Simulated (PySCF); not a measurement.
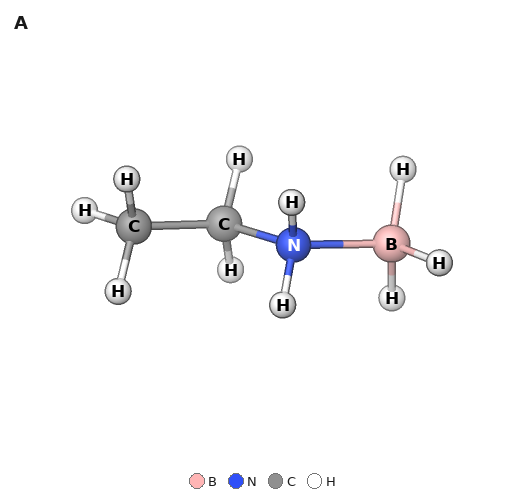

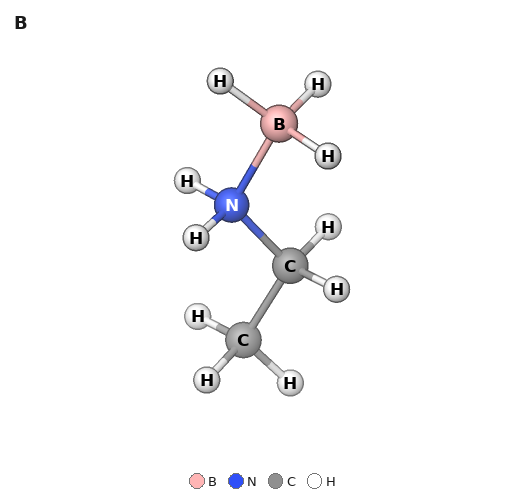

Depth is shown by fading: the farther an atom, the more it takes the colour of the background. The geometry was computed by an optimisation with PBE0-D3(BJ)/def2-SVP. No frequency run is at hand to confirm it as a minimum.

### How are A and B related: the same structure turned, mirror images, conformers, diastereomers or constitutional isomers?

They are the same structure, C2H10BN ([BH3-][NH2+]CC), seen from two directions. With point group Cs it is achiral, so its mirror image would be the same too.

The PBE0-D3(BJ)/def2-SVP geometry optimisation behind this (14 atoms in its input) needed 15 s on one thread of Arm Neoverse V2, with a peak memory of 0.44 GiB. The host was shared, so the time is rough.
